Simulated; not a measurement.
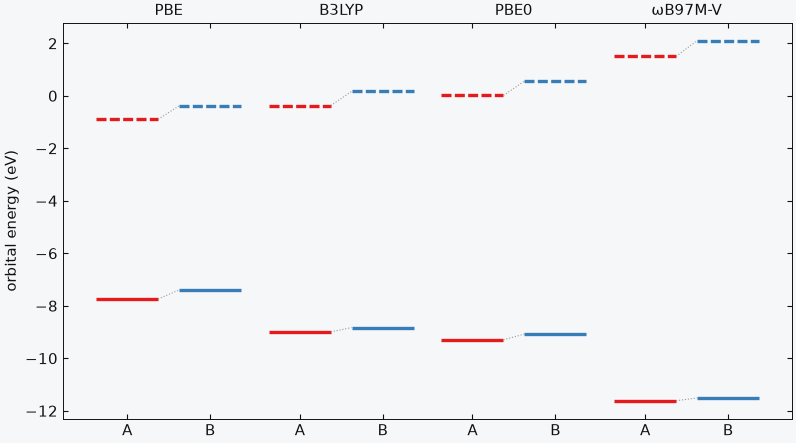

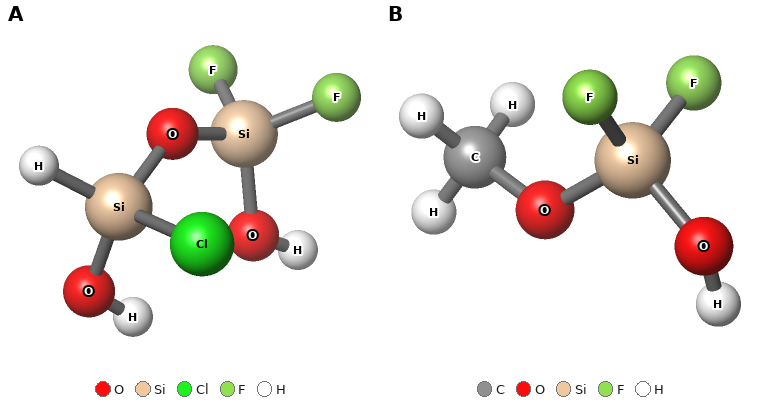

One change: A, Si₂H₃O₃ClF₂ (SMILES O[Si@@H](Cl)O[Si](O)(F)F), becomes B, CH₄F₂O₂Si (SMILES CO[Si](O)(F)F). SiH₂OCl (bound through Si) on O is replaced by CH₃. HOMO (solid) and LUMO (dashed) computed in def2-TZVPP at PBE0-D4/def2-TZVP geometries, both minima by their frequencies, gas phase. Empty levels above zero depend strongly on the basis.

Question: What does the change do to HOMO and LUMO?

Answer: PBE: the HOMO rises by 0.34 eV, the LUMO rises by 0.51 eV, and the separation goes from 6.85 to 7.01 eV. B3LYP: the HOMO rises by 0.16 eV, the LUMO rises by 0.54 eV, and the separation goes from 8.62 to 9.00 eV. PBE0: the HOMO rises by 0.21 eV, the LUMO rises by 0.54 eV, and the separation goes from 9.31 to 9.64 eV. ωB97M-V: the HOMO rises by 0.10 eV, the LUMO rises by 0.59 eV, and the separation goes from 13.12 to 13.61 eV.

Question: Do the functionals agree on the effect?

Answer: They agree on the direction for both levels; the HOMO shift lies between 0.10 and 0.34 eV and the LUMO shift between 0.51 and 0.59 eV, while the separations themselves differ by up to 6.6 eV between functionals.

Note: one conformer of each flexible molecule.
